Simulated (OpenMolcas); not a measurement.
**A workflow on doublet AlH+**

Aim: a series of 9 runs (ROHF/pcseg-0, CASSCF(3,5)/pcseg-0, CASPT2(3,5)/pcseg-0, CASPT2[IPEA 0](3,5)/pcseg-0, SC-NEVPT2(3,5)/pcseg-0, PC-NEVPT2(3,5)/pcseg-0, MC-PDFT[tPBE](3,5)/pcseg-0, MRCI(3,5)/pcseg-0, and more) of doublet AlH+. 

Program for the calculation: OpenMolcas 26.06.

1 further run of the same task is left out (set aside as unsound or not needed).

## 1. The system as given

AlH+: 2 atoms, total charge +1, spin state doublet. SMILES of the parent species: `[AlH]`. Geometry: a GFN2-xTB relaxation, a rough one for these elements and not checked as a minimum. That shape belongs to the parent species and isn't relaxed for this state.

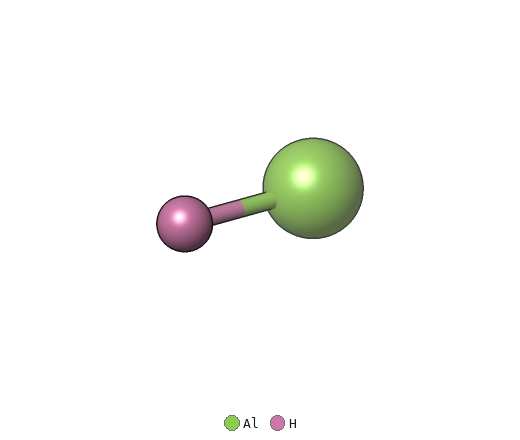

The structure, seen from a chosen angle (aluminium green, hydrogen pink).

## 2. The energy at ROHF/pcseg-0 (run 1)

geom.xyz reads:

```xyz
2

Al     0.000000     0.000000     0.000000
H      0.000000     0.000000     1.613470
```

step1.inp reads:

```
&GATEWAY
  BasLib = $CurrDir
  Coord = geom.xyz
  Basis = pcseg-0
  Group = NoSym

&SEWARD

&SCF
  UHF
  Charge = 1
  Spin = 2
  PrOrbitals = 1 1

&RASSCF
  FileOrb = $Project.UnaOrb
  Spin = 2
  Nactel = 1 0 0
  Inactive = 6
  Ras2 = 1
  OutOrbitals = Canonical
  OrbListing = Nothing
```

The basis set pcseg-0 is read from a file made from the Basis Set Exchange's data (not shown).

The run is started by

```sh
$ export MOLCAS_MEM=1860
$ pymolcas step1.inp > step1.log
```

The log of the run:

```text
--- Start Module: gateway ---
[...]
--- Stop Module: gateway /rc=_RC_ALL_IS_WELL_ ---
[...]
      Basis functions           15
[...]
--- Start Module: scf ---
[...]
       Convergence after  12 Iterations
[...]
::    Total SCF energy                               -241.8788385928
[...]
      Total spin, S                                     0.5144141370
[...]
--- Stop Module: scf /rc=_RC_ALL_IS_WELL_ ---
--- Start Module: rasscf ---
[...]
      Number of active orbitals                  1
[...]
      Spin quantum number                      0.5
[...]
      Active orbitals                            1
[...]
      Number of CSFs                             1
[...]
      Number of root(s) required                 1
[...]
      Convergence after  9 iterations
[...]
      printout of CI-coefficients larger than  0.05 for root  1
      energy=    -241.874369
      conf/sym  1     Coeff  Weight
             1  u   1.00000 1.00000
      Natural orbitals and occupation numbers for root  1
      sym 1:   1.000000
      ************************************************************************************************************************
      *                                                    Final results                                                     *
[...]
::    RASSCF root number  1 Total energy:   -241.87436904
[...]
      Total electronic charge=   13.000000
      Total            charge=    1.000000
[...]
      Dipole Moment (debye):
      Origin of the operator (angstrom)=    0.0000    0.0000    0.0581
                   X=  1.1269E-12               Y= -3.5852E-13               Z= -8.7140E-01           Total=  8.7140E-01
      Center of Charge (angstrom)
[...]
--- Stop Module: rasscf /rc=_RC_ALL_IS_WELL_ ---
[...]
```

Wall time 1.3 s (1 thread of Intel Xeon 6975P-C (Granite Rapids), shared host); peak memory 0.37 GiB.

## 3. The energy at CASSCF(3,5)/pcseg-0 (run 2)

geom.xyz is that of step 2.

step2.input reads:

```
&GATEWAY
BasLib=$CurrDir
Coord=geom.xyz
Basis=pcseg-0
Group=NoSym
&SEWARD
&RASSCF
FileOrb=$CurrDir/step1.RasOrb
Spin=2
Nactel=3 0 0
Inactive=5
Ras2=5
OrbListing=Nothing
```

The basis set pcseg-0 is read from a file made from the Basis Set Exchange's data (not shown).

The run is started by

```sh
$ export MOLCAS_MEM=1860
$ pymolcas step2.input > step2.log
```

The log of the run:

```text
--- Start Module: gateway ---
[...]
--- Stop Module: gateway /rc=_RC_ALL_IS_WELL_ ---
--- Start Module: seward ---
[...]
      Basis functions           15
--- Stop Module: seward /rc=_RC_ALL_IS_WELL_ ---
--- Start Module: rasscf ---
[...]
      Number of active orbitals                  5
[...]
      Spin quantum number                      0.5
[...]
      Active orbitals                            5
[...]
      Number of CSFs                            40
[...]
      Number of root(s) required                 1
[...]
      Convergence after  9 iterations
[...]
      printout of CI-coefficients larger than  0.05 for root  1
      energy=    -241.905151
      conf/sym  11111     Coeff  Weight
             1  2u000  -0.97821 0.95690
             7  u0200  -0.06730 0.00453
             8  0u200  -0.05906 0.00349
            12  ud00u   0.11002 0.01210
            14  0200u  -0.05333 0.00284
            22  uu00d   0.06583 0.00433
[...]
      Natural orbitals and occupation numbers for root  1
      sym 1:   1.941202   0.991520   0.016545   0.016545   0.034188
      ************************************************************************************************************************
      *                                                    Final results                                                     *
[...]
::    RASSCF root number  1 Total energy:   -241.90515077
[...]
      Total electronic charge=   13.000000
      Total            charge=    1.000000
[...]
      Dipole Moment (debye):
      Origin of the operator (angstrom)=    0.0000    0.0000    0.0581
                   X= -8.8857E-14               Y=  8.7037E-14               Z= -4.4063E-01           Total=  4.4063E-01
      Center of Charge (angstrom)
[...]
--- Stop Module: rasscf /rc=_RC_ALL_IS_WELL_ ---
[...]
```

It took 1 s on 1 thread of Intel Xeon 6975P-C (Granite Rapids), shared host; peak memory 0.37 GiB.

Runs 3 to 8 aren't shown in full; the table further down has their settings and results.

## 4. The energy at MRACPF(3,5)/pcseg-0 (run 9)

geom.xyz is that of step 3.

step9.input reads:

```
>>> EXPORT MOLCAS_PRINT=2
&GATEWAY
BasLib=$CurrDir
Coord=geom.xyz
Basis=pcseg-0
Group=NoSym
&SEWARD
&RASSCF
FileOrb=$CurrDir/step2.RasOrb
Spin=2
Nactel=3 0 0
Inactive=5
Ras2=5
OrbListing=Nothing
&MOTRA
LumOrb
Frozen=5
&GUGA
Electrons=3
Spin=2
Inactive=0
Active=5
CIAll=1
&MRCI
ACPF
```

The basis set pcseg-0 is read from a file made from the Basis Set Exchange's data (not shown).

The run is started by

```sh
$ export MOLCAS_MEM=1860
$ pymolcas step9.input > step9.log
```

The log of the run:

```text
--- Start Module: gateway ---
[...]
--- Stop Module: gateway /rc=_RC_ALL_IS_WELL_ ---
[...]
      Basis functions           15
[...]
      Number of active orbitals                  5
[...]
      Spin quantum number                      0.5
[...]
      Active orbitals                            5
[...]
      Number of CSFs                            40
[...]
      Number of root(s) required                 1
[...]
      Convergence after  4 iterations
[...]
      printout of CI-coefficients larger than  0.05 for root  1
      energy=    -241.905151
      conf/sym  11111     Coeff  Weight
             1  2u000  -0.97821 0.95690
             7  u0200  -0.06730 0.00453
             8  0u200  -0.05906 0.00349
            12  ud00u   0.11001 0.01210
            14  0200u  -0.05333 0.00284
            22  uu00d   0.06583 0.00433
[...]
      Natural orbitals and occupation numbers for root  1
      sym 1:   1.941202   0.991520   0.016545   0.016545   0.034188
      ************************************************************************************************************************
      *                                                    Final results                                                     *
[...]
::    RASSCF root number  1 Total energy:   -241.90515077
[...]
      Dipole Moment (debye):
      Origin of the operator (angstrom)=    0.0000    0.0000    0.0581
                   X= -2.7658E-13               Y=  6.7256E-14               Z= -4.4064E-01           Total=  4.4064E-01
      Center of Charge (angstrom)
[...]
      *** WARNING: Default frozen orbitals is overwritten by user input.
      *** Default values:   2
[...]
--- Start Module: guga ---
[...]
--- Stop Module: guga /rc=_RC_ALL_IS_WELL_ ---
--- Start Module: mrci ---
[...]
       USE THE DEFAULT ACPF G-VALUE GFAC=  0.66666666666666663
[...]
    MR ACPF CALCULATION.
[...]
            REFERENCE CI ENERGY:  -241.90515077
[...]
        ACPF CORRELATION ENERGY:    -0.00372844
                    ACPF ENERGY:  -241.90887921
[...]
      Total electronic charge=   13.000000
      Total            charge=    1.000000
[...]
  ACPF State   1     Total energy:   -241.90887921
[...]
--- Stop Module: mrci /rc=_RC_ALL_IS_WELL_ ---
[...]
```

It took 1.1 s on 1 thread of Intel Xeon 6975P-C (Granite Rapids), shared host; peak memory 0.37 GiB.

## 5. All runs side by side

| run | level | active rule | inactive | energy (Eh) | wall time |
| --- | --- | --- | --- | --- | --- |
| 1 | ROHF/pcseg-0 | – | – | -241.874369 | 1.3 s |
| 2 | CASSCF(3,5)/pcseg-0 | full valence | 5 | -241.905151 | 1 s |
| 3 | CASPT2(3,5)/pcseg-0 | full valence | 5 | -241.907886 | 1 s |
| 4 | CASPT2[IPEA 0](3,5)/pcseg-0 | full valence | 5 | -241.908095 | 1.1 s |
| 5 | SC-NEVPT2(3,5)/pcseg-0 | full valence | 5 | -241.907683 | 1 s |
| 6 | PC-NEVPT2(3,5)/pcseg-0 | full valence | 5 | -241.907722 | 1.1 s |
| 7 | MC-PDFT[tPBE](3,5)/pcseg-0 | full valence | 5 | -242.250857 | 1.1 s |
| 8 | MRCI(3,5)/pcseg-0 | full valence | 5 | -241.908876 | 1.1 s |
| 9 | MRACPF(3,5)/pcseg-0 | full valence | 5 | -241.908879 | 1.1 s |

## 6. Outcome

| quantity | value |
| --- | --- |
| run 9, MRACPF(3,5)/pcseg-0: total energy | -241.90888 Eh |

**Reading.** Below the ROHF energy at the same shape and in the same basis (pcseg-0): CASSCF(3,5) -30.8 mEh; CASPT2(3,5) -33.5 mEh; CASPT2[IPEA 0](3,5) -33.7 mEh; SC-NEVPT2(3,5) -33.3 mEh; PC-NEVPT2(3,5) -33.4 mEh; MRCI(3,5) -34.5 mEh. Active-space methods hold only the correlation inside their space unless a perturbation or CI step follows. All runs together took 9.9 s, the longest 1.3 s.
